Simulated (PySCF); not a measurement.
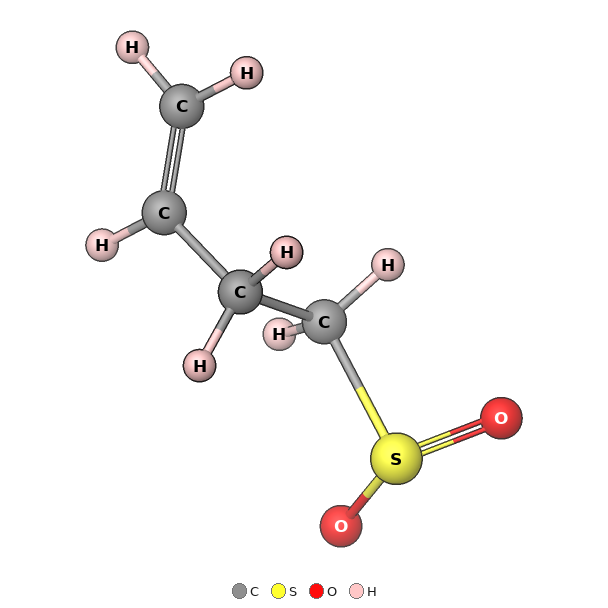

Orthographic view. Distant atoms are faded towards the background colour. Charge −1, singlet. Geometry: a frame of a GFN2-xTB molecular-dynamics simulation, not a minimum.

Give the standard InChI.

Answer. InChI=1S/C4H8O2S/c1-2-3-4-7(5)6/h2H,1,3-4H2,(H,5,6)/p-1

Run time: the PBE0/pcSseg-1 NMR shielding run behind this (14 atoms in its input) took 66 s of wall time on one thread (processor not recorded).
